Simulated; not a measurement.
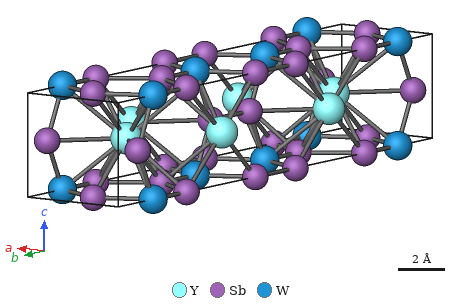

Solid YSb3W (built on the YSi3Ni-65 type type), before the relaxation. Style: ball-and-stick. Shown: the conventional cell (2 times the calculation's cell), from a free direction. Lengths and directions refer to the drawn axes.

Level of theory: DFT, r2SCAN+rVV10, plane waves, PAW.

Input file:
```yaml
crystal:
  lattice:
    - [2.4154628026, -11.9188692163, 0.0]
    - [2.4154628026, 11.9188692163, 0.0]
    - [0.0, 0.0, 4.5977155286]
  atoms:
    - { symbol: "Y", position: [0.6705207776, 0.3294792224, 0.5] }
    - { symbol: "Y", position: [0.3294792224, 0.6705207776, 0.5] }
    - { symbol: Sb, position: [0.5638638169, 0.4361361831, 0.0] }
    - { symbol: Sb, position: [0.4361361831, 0.5638638169, 0.0] }
    - { symbol: Sb, position: [0.7830209917, 0.2169790083, 0.0] }
    - { symbol: Sb, position: [0.2169790083, 0.7830209917, 0.0] }
    - { symbol: Sb, position: [0.0619296377, 0.9380703623, 0.5] }
    - { symbol: Sb, position: [0.9380703623, 0.0619296377, 0.5] }
    - { symbol: W, position: [0.8894715651, 0.1105284349, 0.0] }
    - { symbol: W, position: [0.1105284349, 0.8894715651, 0.0] }
kpoints:
  mp_grid: { grid: [6, 6, 6] }
hamiltonian:
  xc: r2scan
  dispersion: rvv10
scf:
  occupations: { method: fermi_dirac, width: 0.03 }
relax:
  f_tol: 0.01
  cell: {}
  max_steps: 120
```

Command:
```bash
dft run input.yaml --threads 4 --pin off --max-ram 4608MiB --backend cpu --events-out ev --progress --plain --runs-dir out
```

### Predict the outcome.

The energy falls by 2.4 meV per atom in 4 accepted moves (5 points after the start). Largest force component: 0.094 eV/Å at the start, 0.005 eV/Å at the end. The pressure goes from 0.96 to 0.01 GPa. At 1 point the geometry stayed and the basis and grid were re-selected for the new cell (energy shift of 0.1 meV per atom at most each time). The largest moves relative to the cell, 0.033 Å, are those of Sb3 and Sb4. Sb3 goes along −b. By element the largest moves are Sb 0.033 Å, Y 0.030 Å. W stays in place. The drawn cell changes as follows: a 4.831 → 4.886 Å (+1.1 %), b 23.838 → 23.770 Å (−0.3 %), c 4.598 → 4.635 Å (+0.8 %); the volume changes by +1.7 %. Some distances before and after: Sb3–Sb4 3.045 → 3.103 Å, Y1–Sb6 3.514 → 3.557 Å, Sb7–Sb8 2.953 → 2.994 Å, Y1–Sb3 3.428 → 3.389 Å. Bond angles that change, for instance: Y1–Sb3–Y1 84.2° → 86.3°, Y1–Sb7–Y1 86.0° → 88.1°. The space group stays Cmmm (No. 65). The run took 4.7 min on 4 threads of Arm Neoverse V1, on a shared host, peak memory 2.2 GiB.

The structure at the end:

```
CELL_PARAMETERS angstrom
2.44304 -11.88487 0.00000
2.44304 11.88487 0.00000
0.00000 0.00000 4.63497
ATOMIC_POSITIONS crystal
Y 0.66927 0.33073 0.50000
Y 0.33073 0.66927 0.50000
Sb 0.56527 0.43473 0.00000
Sb 0.43473 0.56527 0.00000
Sb 0.78249 0.21751 0.00000
Sb 0.21751 0.78249 0.00000
Sb 0.06297 0.93703 0.50000
Sb 0.93703 0.06297 0.50000
W 0.88946 0.11054 0.00000
W 0.11054 0.88946 0.00000
```

The end point in the same view:

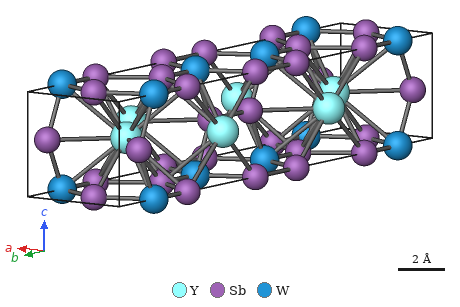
